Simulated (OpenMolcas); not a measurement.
# [B2H7]−: MP2/pcseg-0

What is the energy difference between two shapes of [B2H7]− at MP2/pcseg-0? 

The results are computed with OpenMolcas 26.06.

8 further runs of the same task are left out: 2 that didn't finish, 6 set aside as unsound or not needed.

## (1) Starting point

The species is [B2H7]− (9 atoms), meant as a singlet with charge -1. The shape is that of a GFN2-xTB optimisation.

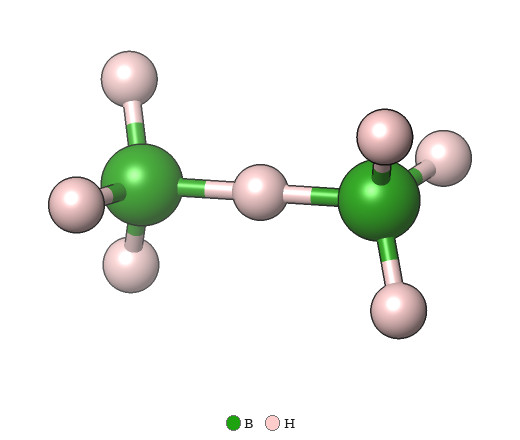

The structure, seen from a chosen angle (boron green, hydrogen pink).

## (2) Energy and gradient at MP2/pcseg-0

struct.xyz reads:

```xyz
9

B      0.998980     0.432440    -0.745020
H     -0.001410     0.003060     0.001110
B     -0.997930    -0.431900     0.744300
H      0.693930     1.535020    -1.106020
H      1.967190     0.430160    -0.036430
H      1.091060    -0.342710    -1.656210
H     -1.902880    -0.657850    -0.011110
H     -1.250220     0.453020     1.515040
H     -0.598710    -1.421240     1.294350
```

run.input reads:

```
&gateway
baslib=$CurrDir
coord=struct.xyz
basis=pcseg-0
group=NoSym
&seward
&scf
charge=-1
prorbitals=1 1
&mbpt2
frozen=2
grdt
&alaska
```

The basis set pcseg-0 is read from a file made from the Basis Set Exchange's data (not shown).

Command:

```sh
$ export MOLCAS_MEM=1860
$ pymolcas run.input > run.log
```

Output:

```text
--- Start Module: gateway ---
[...]
--- Stop Module: gateway /rc=_RC_ALL_IS_WELL_ ---
[...]
      Basis functions           32
[...]
       Convergence after  11 Iterations
[...]
::    Total SCF energy                                -53.2579406785
[...]
      Total spin, S                                     0.0000000000
[...]
      Total electronic charge=   18.000000
      Total            charge=   -1.000000
[...]
--- Start Module: mbpt2 ---
[...]
WARNING!
Default frozen orbitals as non valence orbitals is overwritten by user input.
Default values:   2
[...]
       Reference weight ( Cref**2 )         =        0.93830
::    Total MBPT2 energy                              -53.4037725661
[...]
      Dipole Moment (debye):
      Origin of the operator (angstrom)=    0.0004    0.0002   -0.0002
                   X=  1.2832E-02               Y=  6.2625E-03               Z= -9.4218E-03           Total=  1.7107E-02
      Center of Charge (angstrom)
[...]
      Total MBPT2 calculations                           0.15      0.18
--- Stop Module: mbpt2 /rc=_RC_ALL_IS_WELL_ ---
--- Start Module: alaska ---
[...]
 *              Molecular gradients               *
 **************************************************
  Irreducible representation: a
 ------------------------------------------------------------------------------------------
                              X                       Y                       Z
 ------------------------------------------------------------------------------------------
  B1                1.56402195118515E-04    1.56683807889551E-04   -1.43627012853535E-04
  H2               -3.99032331090933E-04   -1.57229369330330E-04    2.48034654280024E-04
  B3                3.76650693981892E-04    1.88202503629026E-04   -2.96540301728310E-04
  H4                5.96973673537632E-03   -9.33878124624932E-03    1.32587601101675E-03
  H5               -6.27491852143103E-03    1.26219602501919E-03   -9.00634859346505E-03
  H6                2.02118241104610E-03    8.73096466552703E-03    6.42223725628321E-03
  H7                5.58420779836122E-03    7.44456204096855E-04    9.32504924272803E-03
  H8               -6.65297906222828E-04   -9.65469612551062E-03   -5.03176883983247E-03
[...]
--- Stop Module: alaska /rc=_RC_ALL_IS_WELL_ ---
[...]
```

Run time: 2 s. Hardware: 1 thread of Arm Neoverse V2, shared host; peak memory 0.37 GiB.

## (3) The distorted shape

struct.xyz reads:

```xyz
9

B      0.866254     0.372881    -0.616351
H      0.119476    -0.096516    -0.038105
B     -0.986484    -0.362867     0.855135
H      0.731976     1.445231    -1.110134
H      2.092176     0.310056    -0.227962
H      1.047421    -0.437825    -1.620131
H     -1.993517    -0.619701     0.147041
H     -1.242108     0.349997     1.552197
H     -0.490633    -1.521742     1.275705
```

run.input reads:

```
* B2H7 MP2

&GATEWAY
 BASLIB=$CurrDir
 COORD=struct.xyz
 BASIS=pcseg-0
 GROUP=NoSym

&SEWARD

&SCF
 CHARGE=-1
 PRORBITALS=1 1

&MBPT2
 FROZEN=2
 GRDT

&ALASKA
```

The basis set pcseg-0 is read from a file made from the Basis Set Exchange's data (not shown).

Command:

```sh
$ export MOLCAS_MEM=1860
$ pymolcas run.input > run.log
```

Output:

```text
--- Start Module: gateway ---
[...]
--- Stop Module: gateway /rc=_RC_ALL_IS_WELL_ ---
[...]
      Basis functions           32
[...]
       Convergence after  12 Iterations
[...]
::    Total SCF energy                                -53.1845820450
[...]
      Total spin, S                                     0.0000000000
[...]
      Total electronic charge=   18.000000
      Total            charge=   -1.000000
[...]
--- Start Module: mbpt2 ---
[...]
WARNING!
Default frozen orbitals as non valence orbitals is overwritten by user input.
Default values:   2
[...]
       Reference weight ( Cref**2 )         =        0.93716
::    Total MBPT2 energy                              -53.3316484972
[...]
      Dipole Moment (debye):
      Origin of the operator (angstrom)=   -0.0363   -0.0160    0.0897
                   X= -1.5758E+00               Y=  2.6522E-01               Z=  1.4486E+00           Total=  2.1569E+00
      Center of Charge (angstrom)
[...]
      Total MBPT2 calculations                           0.15      0.19
--- Stop Module: mbpt2 /rc=_RC_ALL_IS_WELL_ ---
--- Start Module: alaska ---
[...]
 *              Molecular gradients               *
 **************************************************
  Irreducible representation: a
 ------------------------------------------------------------------------------------------
                              X                       Y                       Z
 ------------------------------------------------------------------------------------------
  B1               -1.36852246074904E-01   -2.10226057256920E-02    1.05720887324088E-01
  H2                1.00415676486131E-01    4.68945739455373E-02   -8.31358158982307E-02
  B3               -2.64642688114061E-02    1.42952064422252E-01    9.13811523954345E-02
  H4                1.56921025340240E-02   -1.72629165591691E-02   -2.96320953981444E-03
  H5                2.36751124541406E-02   -2.41447961008006E-03   -1.59546590175415E-02
  H6                1.50293974844175E-02   -9.30453301416390E-03   -1.36832199195827E-02
  H7               -1.77412927467728E-02   -5.32393910900142E-03    2.48508713165096E-03
  H8                1.48516334641092E-02   -1.00633303942837E-01   -9.03522526165825E-02
[...]
--- Stop Module: alaska /rc=_RC_ALL_IS_WELL_ ---
[...]
```

Wall time 2.1 s (1 thread of Arm Neoverse V2, shared host); peak memory 0.37 GiB.

## (4) What came out

At MP2/pcseg-0, 2 core orbitals frozen:

```
                                                              quantity         value
                                             first shape: total energy  -53.40377 Eh
                      first shape: HOMO energy (Hartree–Fock orbitals)      -6.96 eV
                      first shape: LUMO energy (Hartree–Fock orbitals)       9.67 eV
    first shape: HOMO–LUMO gap (to an unbound level, set by the basis)      16.63 eV
              first shape: correlation energy (2 core orbitals frozen)    -145.8 mEh
                                 first shape: largest force on an atom    0.574 eV/Å
                                         distorted shape: total energy  -53.33165 Eh
                  distorted shape: HOMO energy (Hartree–Fock orbitals)      -5.28 eV
                  distorted shape: LUMO energy (Hartree–Fock orbitals)       9.43 eV
distorted shape: HOMO–LUMO gap (to an unbound level, set by the basis)      14.71 eV
          distorted shape: correlation energy (2 core orbitals frozen)    -147.1 mEh
                             distorted shape: largest force on an atom    8.958 eV/Å
                                energy change with the atoms displaced      1.963 eV
```

With the atoms displaced the energy rises by 1.96 eV (189 kJ/mol). The first shape isn't relaxed at this level, so the change isn't measured from a minimum. The largest force (first shape) is 0.57 eV/Å: the shape isn't a stationary point for this species at this level. Mulliken charges (distorted shape) of the mean-field density run from -0.47 on H2 to +0.12 on B3; they depend strongly on the basis.
